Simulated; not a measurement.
# Geometry relaxation, with input and output: GaNH5ClO2

GaNH5ClO2, computed with RKS B3LYP-D4/def2-SVP.

The input holds or restrains some coordinates. It belongs to a series of runs on one base structure; here: pulled along the bonds that form and break, towards end B. Figures and captions count atoms from 1; the log counts them from 0 in places.

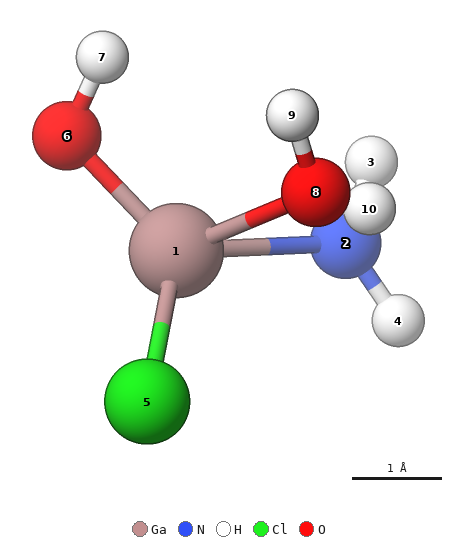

*The structure as given in the input (ball-and-stick view, seen at a tilt; atoms are numbered from 1 in the order of the input). Sticks mark near contacts.*

Bond lengths as drawn: Cl–Ga 2.24 Å, Ga–N 2.28 Å, Ga–O 1.79 to 2.09 Å, H–N 1.06 Å and H–O 1.01 Å.

The input
```yaml
crystal:
  periodic: [false, false, false]
  atoms:
    - { symbol: Ga, position_ang: [0.0, 0.0, 0.0] }
    - { symbol: "N", position_ang: [0.0, 0.0, 2.28] }
    - { symbol: H, position_ang: [-0.877, -0.2713, 2.81] }
    - { symbol: H, position_ang: [0.877, 0.2713, 2.81] }
    - { symbol: Cl, position_ang: [1.9398, 0.0, -1.12] }
    - { symbol: O, position_ang: [-1.5501, 0.0, -0.895] }
    - { symbol: H, position_ang: [-2.0598, -0.8467, -0.6865] }
    - { symbol: O, position_ang: [0.4396, -1.9341, 0.659] }
    - { symbol: H, position_ang: [-0.1933, -2.5903, 0.2244] }
    - { symbol: H, position_ang: [0.2823, -1.2421, 1.8185] }
basis:
  gaussian: { orbitals: def2-SVP }
hamiltonian:
  xc: b3lyp
  dispersion: d4
relax:
  f_tol: 0.15
  max_steps: 25
  restrain:
    - { distance: [0, 7], at: 1.79, k: 30.0 }
    - { distance: [9, 1], at: 1.06, k: 30.0 }
    - { distance: [0, 1], at: 3.13, k: 30.0 }
    - { distance: [9, 7], at: 2.21, k: 30.0 }
```

Hardware: 4 threads of Arm Neoverse V1, 24 GiB of memory available, shared host.

Run as:
```bash
dft run input.yaml --threads 4 --pin off --max-ram 5120MiB --backend cpu --events-out ev --progress --plain --runs-dir out
```

What the program printed
```
The last accepted step is kept in [file] (removed where the run ends without a failure and the disk answers)
Engine: dft, aarch64-unknown-linux-gnu
Functional definition: B3LYP
  parameter a0 = 0.2
  parameter ax = 0.72
  parameter ac = 0.81
  exchange = (1 - a0 - ax)*slater_x + ax*b88_x + a0*exact_x
  correlation = (1 - ac)*vwn_rpa_c + ac*lyp_c
1217 factors; integrals over basis functions are off by at most 2.6e-4 eV
mean field evaluation 1: about -70540.9807 eV, gradient 8.7e1 eV
mean field evaluation 2: about -70508.7900 eV, gradient 1.5e2 eV
mean field evaluation 4: about -70554.4995 eV, gradient 8.0e0 eV
mean field evaluation 8: about -70554.6460 eV, gradient 4.4e-1 eV
mean field evaluation 16: about -70554.6465 eV, gradient 5.1e-5 eV
mean field -70554.64652633 eV, -2592.8354361855 hartree, gradient 7.0e-6 eV, S^2 0.000000; 0 other end points of the search recorded, 0 dependent functions left out
the calculation of the forces begins
reference -70554.64678849 eV, -2592.8354458199 hartree; 38, 38 occupied and 79, 79 virtual orbitals, 1217 factors
relax step   1: F+E_penalty+E_count = -70554.99692237 eV  Δ(F+E_penalty+E_count) = +0.000e0 eV  max|allowed force component| = 2.548e0 eV/Å  E_restraint = 24.34355417 eV  max|allowed force component, restraints' pulls added| = 2.530e1 eV/Å  Δτ_max = 0.0000 Å  (29 SCF iters, accepted)
  distance Ga 0 - O 7 = 2.0900 Å
  distance H 9 - N 1 = 1.3548 Å
  distance Ga 0 - N 1 = 2.2800 Å
  distance H 9 - O 7 = 1.3594 Å
these checks for a lower state are left out or cut short: starts, cluster_reference, orbital_swaps, neighbouring_geometries, increment
1217 factors; integrals over basis functions are off by at most 5.0e-4 eV
mean field -70554.96254077 eV, -2592.8470495021 hartree, gradient 7.8e-6 eV, S^2 0.000000; 0 other end points of the search recorded, 0 dependent functions left out
[... from here on the field's lines of each further geometry are left out, up to the last ...]
relax step   2: F+E_penalty+E_count = -70555.30649550 eV  Δ(F+E_penalty+E_count) = -3.096e-1 eV  max|allowed force component| = 4.206e0 eV/Å  E_restraint = 9.78309313 eV  max|allowed force component, restraints' pulls added| = 1.647e1 eV/Å  Δτ_max = 0.1937 Å  (35 SCF iters, accepted)
relax step   3: F+E_penalty+E_count = -70555.57558156 eV  Δ(F+E_penalty+E_count) = -2.691e-1 eV  max|allowed force component| = 3.385e0 eV/Å  E_restraint = 2.19733770 eV  max|allowed force component, restraints' pulls added| = 6.844e0 eV/Å  Δτ_max = 0.1947 Å  (35 SCF iters, accepted)
relax step   4: F+E_penalty+E_count = -70555.80739789 eV  Δ(F+E_penalty+E_count) = -2.318e-1 eV  max|allowed force component| = 2.506e0 eV/Å  E_restraint = 0.12516018 eV  max|allowed force component, restraints' pulls added| = 1.725e0 eV/Å  Δτ_max = 0.1946 Å  (30 SCF iters, accepted)
relax step   5: F+E_penalty+E_count = -70556.09963360 eV  Δ(F+E_penalty+E_count) = -2.922e-1 eV  max|allowed force component| = 2.197e0 eV/Å  E_restraint = 0.06234816 eV  max|allowed force component, restraints' pulls added| = 9.500e-1 eV/Å  Δτ_max = 0.1992 Å  (30 SCF iters, accepted)
relax step   6: F+E_penalty+E_count = -70556.34934794 eV  Δ(F+E_penalty+E_count) = -2.497e-1 eV  max|allowed force component| = 1.461e0 eV/Å  E_restraint = 0.01448728 eV  max|allowed force component, restraints' pulls added| = 9.927e-1 eV/Å  Δτ_max = 0.1942 Å  (29 SCF iters, accepted)
relax step   7: F+E_penalty+E_count = -70556.45554705 eV  Δ(F+E_penalty+E_count) = -1.062e-1 eV  max|allowed force component| = 9.144e-1 eV/Å  E_restraint = 0.01509285 eV  max|allowed force component, restraints' pulls added| = 3.077e-1 eV/Å  Δτ_max = 0.1999 Å  (31 SCF iters, accepted)
relax step   8: F+E_penalty+E_count = -70556.45911641 eV  Δ(F+E_penalty+E_count) = -3.569e-3 eV  max|allowed force component| = 6.531e-1 eV/Å  E_restraint = 0.01043734 eV  max|allowed force component, restraints' pulls added| = 1.368e-1 eV/Å  Δτ_max = 0.2000 Å  (29 SCF iters, accepted)
relax step   9: F+E_penalty+E_count = -70556.44367626 eV  Δ(F+E_penalty+E_count) = +1.544e-2 eV  max|allowed force component| = 8.634e-1 eV/Å  E_restraint = 0.01150337 eV  max|allowed force component, restraints' pulls added| = 9.297e-1 eV/Å  Δτ_max = 0.1983 Å  (28 SCF iters, rejected (line search))
relax step  10: F+E_penalty+E_count = -70556.46746511 eV  Δ(F+E_penalty+E_count) = -8.349e-3 eV  max|allowed force component| = 6.291e-1 eV/Å  E_restraint = 0.01162517 eV  max|allowed force component, restraints' pulls added| = 3.408e-1 eV/Å  Δτ_max = 0.0986 Å  (30 SCF iters, accepted)
the calculation of the forces begins
reference -70556.15450046 eV, -2592.8908532126 hartree; 38, 38 occupied and 79, 79 virtual orbitals, 1217 factors
relax step  11: F+E_penalty+E_count = -70556.47111782 eV  Δ(F+E_penalty+E_count) = -3.653e-3 eV  max|allowed force component| = 6.776e-1 eV/Å  E_restraint = 0.01163189 eV  max|allowed force component, restraints' pulls added| = 4.867e-2 eV/Å  Δτ_max = 0.0361 Å  (30 SCF iters, accepted)
  distance Ga 0 - O 7 = 1.7949 Å
  distance H 9 - N 1 = 1.0396 Å
  distance Ga 0 - N 1 = 3.1122 Å
  distance H 9 - O 7 = 2.2141 Å
1217 factors; integrals over basis functions are off by at most 8.1e-4 eV
mean field evaluation 96: about -70555.9844 eV, gradient 8.9e0 eV
```

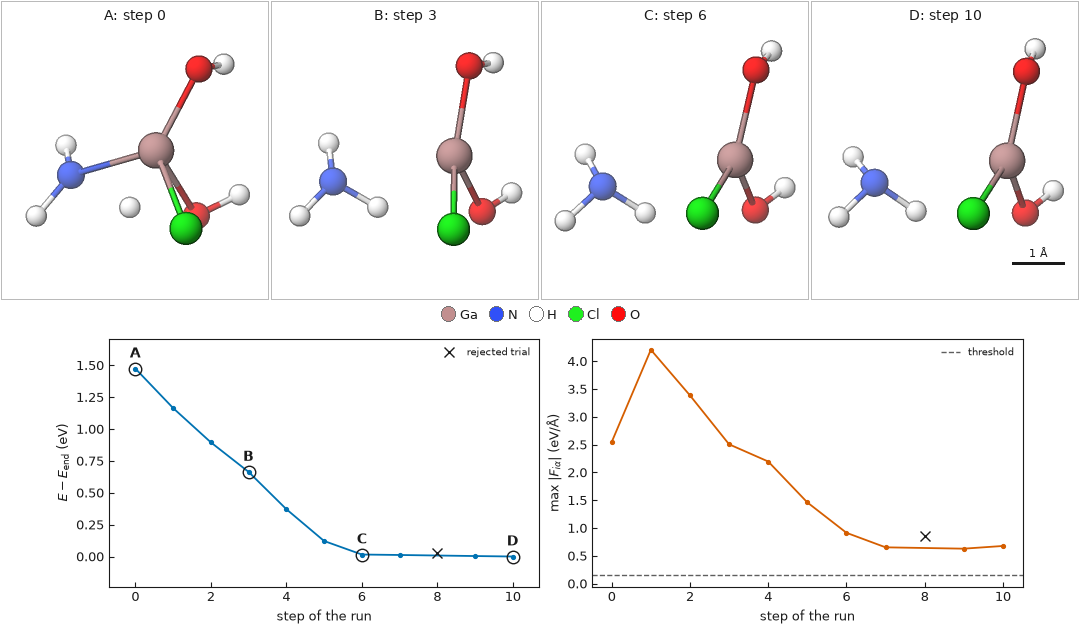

*Frames of the restrained relaxation (ball-and-stick view, seen at an oblique angle) above the curves, on which the letters mark them (the first geometry is step 0 here and step 1 in the log).*

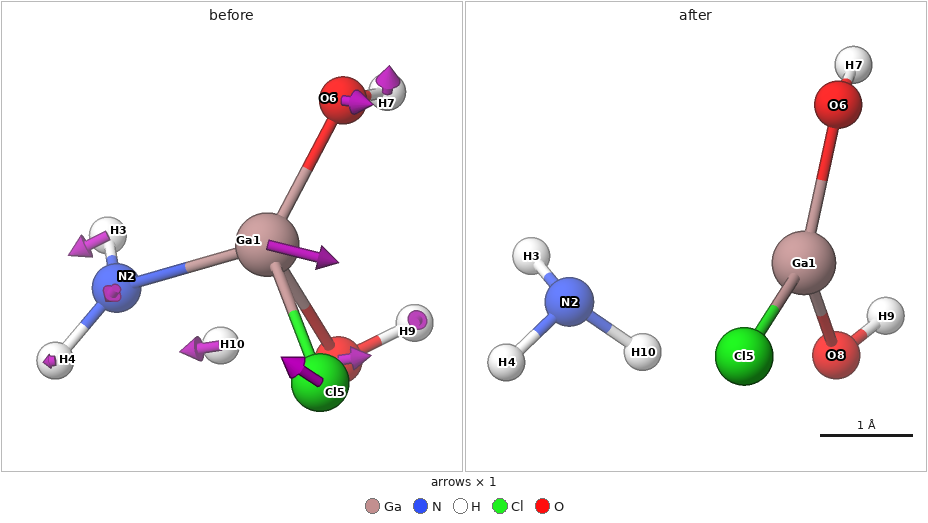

*Before (left) and after (right) the restrained relaxation, at one scale (ball-and-stick view, seen at an oblique angle). The pink arrows give the displacements, at true length.*

The energy falls by 1.474 eV in 10 geometry steps. The largest force component goes from 2.5 to 0.68 eV/Å. The line search rejected the trial step at point 8 (counted from 0) and went back. The largest move after the best rigid fit is that of Ga1, 0.82 Å. By element the largest moves are Ga 0.82 Å, Cl 0.57 Å, H 0.51 Å, O 0.40 Å, N 0.27 Å. Among the contacts that change: Ga1–N2 2.280 → 3.112 Å, N2–H10 1.355 → 1.040 Å, Ga1–O8 2.090 → 1.795 Å, Ga1–Cl5 2.240 → 2.138 Å. New bonds form: N2–H10 (1.35 → 1.04 Å). Among the angles that change: Cl5–Ga1–O8 88.6° → 116.7°, O6–Ga1–O8 109.9° → 124.6°, H3–N2–H4 120.0° → 107.7°. (Atoms are counted from 1 in the order of the input.)

```
mean field -70556.15422914 eV, -2592.8908432420 hartree, gradient 6.8e-6 eV, S^2 0.000000; 1 other end points of the search recorded, 0 dependent functions left out
the calculation of the forces begins
reference -70556.15450046 eV, -2592.8908532126 hartree; 38, 38 occupied and 79, 79 virtual orbitals, 1217 factors
Total energy: -70556.47138914 eV, -2592.9024986567 hartree
Atom 0 at     0.094965    -0.607045    -0.544886 Å, force    -0.027717     0.194875     0.502265 eV/Å
Atom 1 at     0.071749    -0.095003     2.524806 Å, force     0.159398    -0.669773    -0.677634 eV/Å
Atom 2 at    -0.660399    -0.110946     3.234179 Å, force    -0.000099     0.005911     0.002660 eV/Å
Atom 3 at     0.897116     0.336534     2.940752 Å, force    -0.008560     0.007770    -0.002420 eV/Å
Atom 4 at     1.834066     0.549132    -1.004067 Å, force     0.000762    -0.006200    -0.000351 eV/Å
Atom 5 at    -1.456809    -0.114350    -1.268780 Å, force    -0.000673     0.004924    -0.010161 eV/Å
Atom 6 at    -2.225233    -0.590983    -0.929888 Å, force    -0.004038    -0.003309     0.002235 eV/Å
Atom 7 at     0.360503    -2.139786     0.350583 Å, force     0.029298    -0.163353    -0.043315 eV/Å
Atom 8 at    -0.376335    -2.762980     0.304807 Å, force    -0.001464     0.003874    -0.011313 eV/Å
Atom 9 at     0.318878    -1.077774     2.292894 Å, force    -0.146906     0.625283     0.238035 eV/Å
Dipole moment:    -0.495948    -0.487900     0.596775 e Å
```

Trajectory as extended XYZ (Å, eV, eV/Å), 11 frames, from step=1 to step=11
```
10
Properties=species:S:1:pos:R:3:forces:R:3 step=1 energy=-70554.99692
Ga    0.0000    0.0000    0.0000    1.5339  -2.3768   1.2074
N     0.0000    0.0000    2.2800    0.8401  -2.5483  -1.5357
H    -0.8770   -0.2713    2.8100    1.4601   1.1430  -0.3101
H     0.8770    0.2713    2.8100   -1.7968  -0.1255  -0.2924
Cl    1.9398    0.0000   -1.1200   -0.7678   0.8749   0.4682
O    -1.5501    0.0000   -0.8950   -1.0806  -1.2058   0.4936
H    -2.0598   -0.8467   -0.6865    0.9209   1.6352  -0.3542
O     0.4396   -1.9341    0.6590   -1.6929   0.2571  -0.6989
H    -0.1933   -2.5903    0.2244    1.1166   1.0079   1.1363
H     0.2823   -1.2421    1.8185   -0.5336   1.3383  -0.1143
10
Properties=species:S:1:pos:R:3:forces:R:3 step=2 energy=-70555.30649
Ga    0.0350   -0.0983   -0.1632    0.9137  -2.7968   1.4905
N     0.0150   -0.0493    2.4142    0.7935  -3.6467  -4.2061
H    -0.8812   -0.2631    2.8387    0.2350   0.9182   1.0305
H     0.8762    0.2764    2.8393   -0.5760   0.2202   0.9938
Cl    1.9481    0.0118   -1.1280    0.1980   1.0208  -0.1288
O    -1.5724   -0.0038   -0.9016   -0.9175  -0.3436   0.0963
H    -2.0573   -0.8379   -0.6892    0.4234   0.8784  -0.1860
O     0.4396   -1.9248    0.5085   -0.9969   0.9041  -0.1342
H    -0.2000   -2.6010    0.2195    0.2220   0.2257   0.1470
H     0.2554   -1.1232    1.9621   -0.2953   2.6197   0.8969
10
Properties=species:S:1:pos:R:3:forces:R:3 step=3 energy=-70555.57558
Ga    0.0605   -0.2091   -0.3125    0.1472  -2.2591   1.3368
N     0.0233   -0.0944    2.5114    0.4461  -1.4825  -3.3855
H    -0.8920   -0.2474    2.8725   -0.4773   0.9997   1.4854
H     0.8766    0.2854    2.8701   -0.2317   0.6020   1.3091
Cl    1.9646    0.0339   -1.1389    0.9853   1.1643  -0.5152
O    -1.5897   -0.0006   -0.9039   -0.6745   0.1429  -0.0796
H    -2.0572   -0.8299   -0.6914    0.0500   0.4030  -0.0869
O     0.4400   -1.9199    0.3567   -0.3179   0.5913   0.1232
H    -0.2115   -2.6086    0.2081   -0.3127  -0.1898  -0.0151
H     0.2440   -1.0226    2.1284    0.3854   0.0281  -0.1722
10
Properties=species:S:1:pos:R:3:forces:R:3 step=4 energy=-70555.80740
Ga    0.0812   -0.3365   -0.4582    0.0565  -0.6986   0.6029
N     0.0280   -0.1030    2.5815   -0.0497  -1.6453  -2.5057
H    -0.9203   -0.1936    2.9407    0.6142   0.9294   0.8709
H     0.8699    0.3286    2.9349   -0.6130   0.3987   0.9717
Cl    2.0219    0.1148   -1.1752    0.3266   0.8703  -0.2592
O    -1.6091    0.0112   -0.9056    0.0311   0.1706  -0.0704
H    -2.0747   -0.8139   -0.6989   -0.2044   0.1636  -0.0331
O     0.4370   -1.9505    0.2491   -0.1599  -0.5595   0.2905
H    -0.2435   -2.6316    0.2098   -0.1337  -0.0134   0.0643
H     0.2682   -1.0388    2.2223    0.1322   0.3841   0.0682
10
Properties=species:S:1:pos:R:3:forces:R:3 step=5 energy=-70556.09963
Ga    0.0463   -0.4096   -0.4933    0.1731  -0.4239   0.7621
N     0.1060   -0.1033    2.5624   -0.0835  -1.7459  -2.1967
H    -0.8450   -0.1099    2.9191    0.4584   0.6619   0.7554
H     0.9120    0.3206    2.9892   -0.3395   0.4902   0.8305
Cl    1.9728    0.2717   -1.0626    0.1765   0.6001  -0.2038
O    -1.6107   -0.0171   -1.0336    0.1135  -0.0267   0.0107
H    -2.1259   -0.8068   -0.8050   -0.2106   0.2044  -0.0687
O     0.3584   -1.9843    0.3181   -0.2834  -0.6186   0.0241
H    -0.2933   -2.6880    0.1839    0.0631   0.1316   0.0515
H     0.3378   -1.0864    2.3223   -0.0675   0.7269   0.0348
10
Properties=species:S:1:pos:R:3:forces:R:3 step=6 energy=-70556.34935
Ga    0.0771   -0.5591   -0.5289    0.3369   0.4442   0.5349
N     0.1213   -0.0586    2.5441    0.0678  -1.3605  -1.4609
H    -0.7792   -0.0852    3.0307    0.5565   0.1938   0.2107
H     0.8949    0.3727    3.0423   -0.3128   0.0733   0.3170
Cl    1.9400    0.4534   -1.0025   -0.5206  -0.1467   0.0519
O    -1.5488   -0.0205   -1.0848    0.0980  -0.6375   0.1837
H    -2.1618   -0.7463   -0.8486    0.1148   0.5310  -0.1749
O     0.2988   -2.1253    0.3329   -0.3778  -0.4937  -0.2294
H    -0.3738   -2.8062    0.1353    0.3677   0.3946   0.1479
H     0.3901   -1.0382    2.2798   -0.3307   1.0013   0.4191
10
Properties=species:S:1:pos:R:3:forces:R:3 step=7 energy=-70556.45555
Ga    0.0859   -0.5710   -0.5197   -0.2326   0.1984   0.3513
N     0.1487   -0.0818    2.5492   -0.0131  -0.6757  -0.9144
H    -0.6815   -0.0733    3.1402    0.0999   0.0194   0.0790
H     0.9375    0.3120    3.0579   -0.0260  -0.0183   0.0532
Cl    1.8353    0.5689   -0.9903   -0.0646  -0.0325   0.0223
O    -1.4862   -0.1070   -1.2538   -0.0700  -0.2975   0.2232
H    -2.2114   -0.7060   -0.9968    0.3077   0.2900  -0.1106
O     0.3007   -2.1273    0.3497   -0.1737  -0.3986  -0.0022
H    -0.4329   -2.7621    0.2695    0.2695   0.2998  -0.0055
H     0.3623   -1.0657    2.2944   -0.0971   0.6150   0.3036
10
Properties=species:S:1:pos:R:3:forces:R:3 step=8 energy=-70556.45912
Ga    0.1154   -0.5965   -0.5290   -0.1660   0.1689   0.4081
N     0.0341   -0.1088    2.5455    0.2831  -0.5629  -0.6531
H    -0.6255   -0.1334    3.3226   -0.0380  -0.0102  -0.0402
H     0.8760    0.3661    2.8775   -0.0458  -0.0754  -0.0131
Cl    1.8437    0.5417   -1.0618    0.0289   0.0036   0.0655
O    -1.4406   -0.0921   -1.2356    0.0013   0.0066  -0.0491
H    -2.1992   -0.6251   -0.9663   -0.0011   0.0094   0.0339
O     0.3518   -2.1371    0.3596    0.1398  -0.1165  -0.0482
H    -0.3954   -2.7427    0.2821   -0.0542  -0.0504   0.0203
H     0.2983   -1.0853    2.3057   -0.1480   0.6269   0.2760
10
Properties=species:S:1:pos:R:3:forces:R:3 step=9 energy=-70556.44368 accepted=F
Ga    0.0912   -0.6034   -0.5553   -0.0031   0.2570   0.5569
N     0.1179   -0.0982    2.5140   -0.1217  -0.4260   0.2526
H    -0.7085   -0.0705    3.1537    0.8634  -0.0412  -0.5588
H     0.9282    0.2948    3.0283   -0.5890  -0.2181  -0.3229
Cl    1.8226    0.5633   -1.0232   -0.0225  -0.0293  -0.0236
O    -1.4723   -0.1103   -1.2618   -0.0870  -0.1214   0.0667
H    -2.2335   -0.6218   -0.9475    0.1493   0.0952  -0.0553
O     0.3577   -2.1252    0.3606   -0.0542  -0.2248  -0.1055
H    -0.3833   -2.7452    0.3127    0.0519   0.0149  -0.0048
H     0.3386   -1.0967    2.3187   -0.1872   0.6938   0.1946
10
Properties=species:S:1:pos:R:3:forces:R:3 step=10 energy=-70556.46746
Ga    0.0959   -0.6037   -0.5364   -0.0266   0.2256   0.4387
N     0.0728   -0.0859    2.5315    0.1913  -0.5651  -0.3471
H    -0.6584   -0.1041    3.2520    0.1928   0.0146  -0.2120
H     0.9114    0.3257    2.9602   -0.2577  -0.1318  -0.1493
Cl    1.8315    0.5461   -1.0249    0.0006  -0.0028   0.0194
O    -1.4577   -0.1065   -1.2550   -0.0242  -0.0336   0.0094
H    -2.2217   -0.6168   -0.9548    0.0300   0.0268  -0.0012
O     0.3627   -2.1415    0.3503    0.0059  -0.1387  -0.0401
H    -0.3805   -2.7559    0.2908    0.0020  -0.0241   0.0145
H     0.3024   -1.0705    2.2869   -0.1140   0.6291   0.2677
10
Properties=species:S:1:pos:R:3:forces:R:3 step=11 energy=-70556.47112
Ga    0.0950   -0.6070   -0.5449   -0.0277   0.1949   0.5023
N     0.0717   -0.0950    2.5248    0.1594  -0.6698  -0.6776
H    -0.6604   -0.1109    3.2342   -0.0001   0.0059   0.0027
H     0.8971    0.3365    2.9408   -0.0086   0.0078  -0.0024
Cl    1.8341    0.5491   -1.0041    0.0008  -0.0062  -0.0004
O    -1.4568   -0.1143   -1.2688   -0.0007   0.0049  -0.0102
H    -2.2252   -0.5910   -0.9299   -0.0040  -0.0033   0.0022
O     0.3605   -2.1398    0.3506    0.0293  -0.1634  -0.0433
H    -0.3763   -2.7630    0.3048   -0.0015   0.0039  -0.0113
H     0.3189   -1.0778    2.2929   -0.1469   0.6253   0.2380
```

Summary

```tsv
quantity	value
outcome	converged under the restraints of the input
total energy	−70556.4714 eV
mean-field energy	−70556.1545 eV
largest force (length of the vector) at the end, held atoms and coordinates included	0.966 eV/Å
wall time	26 s (CPU time 94 s)
peak memory	0.31 GiB
```
